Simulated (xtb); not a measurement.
CH₁₀BGeN: energy and gradient calculation

System: CH₁₀BGeN.
Method: GFN2-xTB (xtb 6.7.1).

The geometry comes from this level: GFN2-xTB.

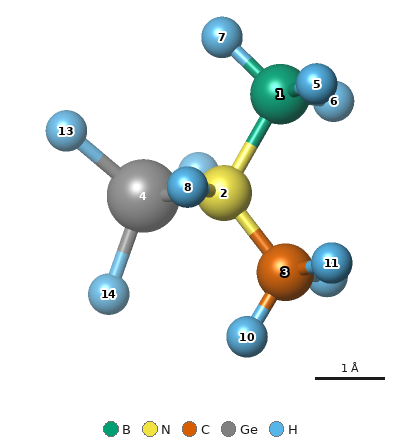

Figure 1. The structure (ball-and-stick view, seen at a tilt; atoms are numbered from 1 in the order of the input). Sticks mark near contacts. Bond lengths as drawn: B–H 1.19 to 1.20 Å, B–N 1.65 Å, C–H 1.09 to 1.10 Å, C–N 1.46 Å, Ge–H 1.48 to 1.51 Å, Ge–N 1.89 Å and H–N 1.02 Å.

Input (in.coord)
```
$coord angs
    -0.7559400     1.3518100    -0.2298500  B
     0.1121600    -0.0394700    -0.4318100  N
    -0.7365100    -1.2191900    -0.5410100  C
     1.3874400    -0.1001900     0.9566200  Ge
    -1.3637900     1.5275500    -1.2383200  H
    -1.4522500     1.1723800     0.7225300  H
     0.0718100     2.2006900    -0.0257900  H
     0.5731600     0.1118800    -1.3237700  H
    -1.2695700    -1.3513100     0.4001900  H
    -0.1526800    -2.1228200    -0.7486100  H
    -1.4742200    -1.0747600    -1.3298800  H
     0.6678300     0.1420800     2.2326400  H
     2.4411600     0.9039700     0.6423000  H
     1.9513900    -1.5026500     0.9147500  H
$end
```

File .CHRG
```
0
```

File .UHF
```
0
```

Hardware: 1 thread of Intel Xeon (Emerald Rapids), 450 GiB of memory available, shared host.

Launched with:
```bash
xtb --grad -P 1 -- in.coord > xtb.out 2> xtb.err
```

What the program printed
```
* xtb version 6.7.1
   ID    Z sym.   atoms
    1    5 B      1
    2    7 N      2
    3    6 C      3
    4   32 Ge     4
    5    1 H      5-14

           -------------------------------------------------
          |                Calculation Setup                |
           -------------------------------------------------

          program call               : xtb --grad -P 1 -- in.coord
          coordinate file            : in.coord
          omp threads                :                     1

           -------------------------------------------------
          |                 G F N 2 - x T B                 |
           -------------------------------------------------

      * Hamiltonian:
        H0-scaling (s, p, d)           1.850000    2.230000    2.230000
        zeta-weighting                 0.500000
      * Dispersion:
        s8                             2.700000
        a1                             0.520000
        a2                             5.000000
        s9                             5.000000
      * Repulsion:
        kExp                           1.500000    1.000000
        rExp                           1.000000
      * Coulomb:
        alpha                          2.000000
        third order                    shell-resolved
        anisotropic                    true
        a3                             3.000000
        a5                             4.000000
        cn-shift                       1.200000
        cn-exp                         4.000000
        max-rad                        5.000000

          ...................................................
          :                      SETUP                      :
          :.................................................:
          :  # basis functions                  32          :
          :  # atomic orbitals                  31          :
          :  # shells                           19          :
          :  # electrons                        26          :
          :  max. iterations                   250          :
          :  Hamiltonian                  GFN2-xTB          :
          :  restarted?                      false          :
          :  GBSA solvation                  false          :
          :  PC potential                    false          :
          :  electronic temp.          300.0000000     K    :
          :  accuracy                    1.0000000          :
          :  -> integral cutoff          0.2500000E+02      :
          :  -> integral neglect         0.1000000E-07      :
          :  -> SCF convergence          0.1000000E-05 Eh   :
          :  -> wf. convergence          0.1000000E-03 e    :
          :  Broyden damping             0.4000000          :
          :  net charge                          0          :
          :  unpaired electrons                  0          :
          ...................................................

 iter      E             dE          RMSdq      gap      omega  full diag
   1    -13.1848605 -0.131849E+02  0.726E+00    5.68       0.0  T
   2    -13.3572301 -0.172370E+00  0.848E+00    7.51       1.0  T
   3    -13.4353253 -0.780951E-01  0.536E+00    6.26       1.0  T
   4    -13.4192773  0.160480E-01  0.261E+00    5.90       1.0  T
   5    -13.4479304 -0.286531E-01  0.626E-01    5.13       1.0  T
   6    -13.4480668 -0.136330E-03  0.398E-01    5.03       1.0  T
   7    -13.4480860 -0.192027E-04  0.182E-01    5.14       1.0  T
   8    -13.4482242 -0.138248E-03  0.190E-02    5.17       1.4  T
   9    -13.4482244 -0.185147E-06  0.142E-02    5.17       1.9  T
  10    -13.4482245 -0.102467E-06  0.626E-03    5.17       4.3  T
  11    -13.4482246 -0.452816E-07  0.144E-03    5.17      18.6  T
  12    -13.4482246 -0.439115E-08  0.520E-04    5.17      51.4  T
  13    -13.4482246 -0.745223E-09  0.737E-05    5.17     362.8  T

   *** convergence criteria satisfied after 13 iterations ***

         #    Occupation            Energy/Eh            Energy/eV
      -------------------------------------------------------------
         1        2.0000           -0.6684896             -18.1905
       ...           ...                  ...                  ...
         7        2.0000           -0.4723836             -12.8542
         8        2.0000           -0.4631413             -12.6027
         9        2.0000           -0.4600487             -12.5186
        10        2.0000           -0.4556694             -12.3994
        11        2.0000           -0.4084476             -11.1144
        12        2.0000           -0.3642177              -9.9109
        13        2.0000           -0.3636177              -9.8945 (HOMO)
        14                         -0.1736020              -4.7239 (LUMO)
        15                         -0.1260449              -3.4299
        16                         -0.1189560              -3.2370
        17                         -0.0451171              -1.2277
        18                          0.0059544               0.1620
       ...                                ...                  ...
        31                          1.1743685              31.9562
      -------------------------------------------------------------
                  HL-Gap            0.1900158 Eh            5.1706 eV
             Fermi-level           -0.2686098 Eh           -7.3092 eV

 SCC (total)                   0 d,  0 h,  0 min,  0.007 sec
 SCC setup                      ...        0 min,  0.000 sec (  1.344%)
 Dispersion                     ...        0 min,  0.000 sec (  1.055%)
 classical contributions        ...        0 min,  0.000 sec (  0.310%)
 integral evaluation            ...        0 min,  0.001 sec ( 14.137%)
 iterations                     ...        0 min,  0.004 sec ( 51.842%)
 molecular gradient             ...        0 min,  0.002 sec ( 30.106%)
 printout                       ...        0 min,  0.000 sec (  1.070%)

         :::::::::::::::::::::::::::::::::::::::::::::::::::::
         ::                     SUMMARY                     ::
         :::::::::::::::::::::::::::::::::::::::::::::::::::::
         :: total energy             -13.314110373281 Eh    ::
         :: gradient norm              0.000538180715 Eh/a0 ::
         :: HOMO-LUMO gap              5.170592031119 eV    ::
         ::.................................................::
         :: SCC energy               -13.448211451299 Eh    ::
         :: -> isotropic ES            0.040835253704 Eh    ::
         :: -> anisotropic ES          0.009946934724 Eh    ::
         :: -> anisotropic XC          0.006382424444 Eh    ::
         :: -> dispersion             -0.008970764606 Eh    ::
         :: repulsion energy           0.134101078018 Eh    ::
         :: add. restraining           0.000000000000 Eh    ::
         :: total charge               0.000000000000 e     ::
         :::::::::::::::::::::::::::::::::::::::::::::::::::::

           -------------------------------------------------
          |                Property Printout                |
           -------------------------------------------------

    * Orbital Energies and Occupations

         #    Occupation            Energy/Eh            Energy/eV
      -------------------------------------------------------------
         1        2.0000           -0.6684896             -18.1905
         2        2.0000           -0.6468501             -17.6017
         3        2.0000           -0.5958877             -16.2149
         4        2.0000           -0.5496752             -14.9574
         5        2.0000           -0.5299797             -14.4215
         6        2.0000           -0.5157675             -14.0347
         7        2.0000           -0.4723836             -12.8542
         8        2.0000           -0.4631413             -12.6027
         9        2.0000           -0.4600487             -12.5186
        10        2.0000           -0.4556694             -12.3994
        11        2.0000           -0.4084476             -11.1144
        12        2.0000           -0.3642177              -9.9109
        13        2.0000           -0.3636177              -9.8945 (HOMO)
        14                         -0.1736020              -4.7239 (LUMO)
        15                         -0.1260449              -3.4299
        16                         -0.1189560              -3.2370
        17                         -0.0451171              -1.2277
        18                          0.0059544               0.1620
        19                          0.0265210               0.7217
        20                          0.0590368               1.6065
        21                          0.0954471               2.5972
        22                          0.1419375               3.8623
        23                          0.1804145               4.9093
        24                          0.2082473               5.6667
       ...                                ...                  ...
        31                          1.1743685              31.9562
      -------------------------------------------------------------
                  HL-Gap            0.1900158 Eh            5.1706 eV
             Fermi-level           -0.2686098 Eh           -7.3092 eV

     #   Z          covCN         q      C6AA      α(0)
     1   5 B        3.649     0.190    19.177     7.126
     2   7 N        3.400    -0.160    24.450     7.344
     3   6 C        3.728    -0.035    21.294     6.588
     4  32 Ge       3.748     0.153   168.624    23.310
     5   1 H        0.931    -0.181     9.473     4.813
     6   1 H        0.930    -0.176     9.145     4.729
     7   1 H        0.925    -0.173     8.956     4.680
     8   1 H        0.861     0.172     1.262     1.760
     9   1 H        0.925     0.064     2.149     2.292
    10   1 H        0.924     0.034     2.528     2.486
    11   1 H        0.925     0.061     2.185     2.312
    12   1 H        0.941     0.038     2.476     2.460
    13   1 H        0.940     0.024     2.678     2.558
    14   1 H        0.935    -0.011     3.262     2.824

 Mol. C6AA /au·bohr⁶  :       2165.702649
 Mol. C8AA /au·bohr⁸  :      71831.854112
 Mol. α(0) /au        :         75.281431

Wiberg/Mayer (AO) data.
largest (>0.10) Wiberg bond orders for each atom

 ---------------------------------------------------------------------------
     #   Z sym  total        # sym  WBO       # sym  WBO       # sym  WBO
 ---------------------------------------------------------------------------
     1   5 B    3.513 --     5 H    0.955     6 H    0.943     7 H    0.906
                             2 N    0.634
     2   7 N    3.552 --     3 C    1.011     8 H    0.942     4 Ge   0.837
                             1 B    0.634
     3   6 C    3.973 --     2 N    1.011    11 H    0.980     9 H    0.979
                            10 H    0.977
     4  32 Ge   3.538 --    13 H    0.844    12 H    0.842    14 H    0.840
                             2 N    0.837
     5   1 H    0.967 --     1 B    0.955
     6   1 H    0.969 --     1 B    0.943
     7   1 H    0.970 --     1 B    0.906
     8   1 H    0.971 --     2 N    0.942
     9   1 H    0.996 --     3 C    0.979
    10   1 H    0.999 --     3 C    0.977
    11   1 H    0.996 --     3 C    0.980
    12   1 H    0.999 --     4 Ge   0.842
    13   1 H    0.999 --     4 Ge   0.844
    14   1 H    1.000 --     4 Ge   0.840
 ---------------------------------------------------------------------------

Topologies differ in total number of bonds
Writing topology from bond orders to xtbtopo.mol

molecular dipole:
                 x           y           z       tot (Debye)
 q only:        1.034      -1.388       0.137
   full:        1.073      -1.642      -0.213       5.015
molecular quadrupole (traceless):
                xx          xy          yy          xz          yz          zz
 q only:        1.178       3.866      -3.889       0.764       1.215       2.711
  q+dip:        0.261       5.023      -4.816      -1.504       1.208       4.555
   full:        0.487       4.926      -4.845      -0.565       1.536       4.358

           -------------------------------------------------
          | TOTAL ENERGY              -13.314110373281 Eh   |
          | GRADIENT NORM               0.000538180715 Eh/α |
          | HOMO-LUMO GAP               5.170592031119 eV   |
           -------------------------------------------------

------------------------------------------------------------------------
------------------------------------------------------------------------
 total:
 *  cpu-time:     0 d,  0 h,  0 min,  0.020 sec
 * ratio c/w:     1.000 speedup
 SCF:
 *  cpu-time:     0 d,  0 h,  0 min,  0.007 sec
 * ratio c/w:     1.000 speedup
```

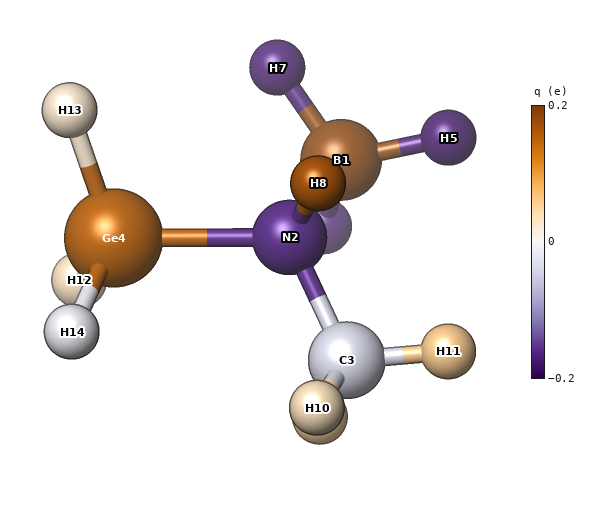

Figure 2. Mulliken charges, as the colour of each atom (ball-and-stick view, seen at a tilt; atoms are numbered from 1 in the order of the input). By element: B +0.19, N −0.16, C −0.03, Ge +0.15 and H −0.18 to +0.17 e.

Results in brief

- outcome: converged
- electrons treated: 26
- total energy: −13.314110 hartree
- dispersion energy: −0.008971 hartree
- basis functions: 32
- largest force: 0.016 eV/Å
- HOMO: −9.89 eV
- LUMO: −4.72 eV
- dipole moment: 5.02 D
- peak memory: 0.067 GiB
